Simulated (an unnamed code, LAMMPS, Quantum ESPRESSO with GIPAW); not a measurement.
# From 29Si NMR to local structure in P2Si3Ca2Na4O15

The model is a phosphosilicate glass of 26 atoms, P2Si3Ca2Na4O15, relaxed by DFT. Its 29Si parameters were calculated by GIPAW (PBE, shifts against TMS).

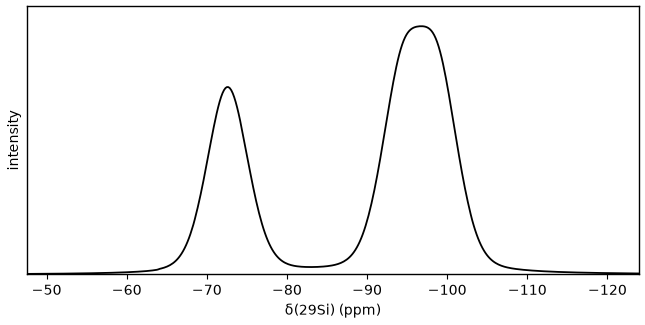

Simulated spectrum: 29Si MAS at 15 kHz, 7.05 T (59.7 MHz), lines broadened by 6 ppm; rigid lattice, with dipolar and J couplings left out. Well-separated maxima, weaker and overlapping ones left out (ppm: height): -72.5: 0.75, -96.7: 1.00.

```csv
line,δ_iso (ppm),span on the shift scale (ppm)
1,-72.6,98.0
2,-94.3,134.7
3,-98.9,51.6
```

Q: Sort the Si atoms by their surroundings.

In the model: Q1: line 1; Q2: line 2; Q4: line 3. The classes stand apart in shift.

```
atom  surroundings         further  mean bond (Å)  bridge angle (°)  δ_iso (ppm)
 Si4            Q1       next 1 Si          1.665               125        -72.6
 Si5            Q2  next 1 P, 1 Si          1.649               152        -94.3
 Si3            Q4  next 2 P, 2 Si          1.635               136        -98.9
```

The mean 29Si shift doesn't fall clearly at every step from Q1 to Q4 here (-21.7 and -2.3 ppm per bridge), as the usual order would have it; the classes hold few atoms. The shares of structural units belong to this one small cell, cooled at 20 K/ps, and are not those of a real glass. The k mesh (2×2×2, shifted) is coarse and was not converged for this cell. The reference line of 29Si has a scatter of 1.4 ppm.

Wall times in the study that this comes from, which may hold more runs than are used here (PBE, Na4Ca2Si3P2O15, 26 atoms, k-mesh 2×2×2, cutoff 70 Ry), all on 4 MPI ranks of Arm Neoverse V1, shared host:

| program | run | wall time |
| --- | --- | --- |
| Quantum ESPRESSO | SCF | 7.1 min |
| Quantum ESPRESSO's gipaw.x | NMR shieldings | 72 min |

Each time is that of one step. Some steps read the files of earlier runs, which need not all be listed here.

[Logs are printed without paths, hosts, clocks, repeated set-up lines and the standing remarks that a program may print on its own settings, such as how far it seeks lower states.]

[Hosts, paths, dates, database ids (printed as entryN), source tags and the programs' standing remarks are cut or masked in the printed files.]

[Where a shifted k mesh is named, it is that of the shielding runs; field gradients and relaxations by the unnamed code can have run on the unshifted mesh.]

[This study's Quantum ESPRESSO runs used a patched development version (8.0dev).]
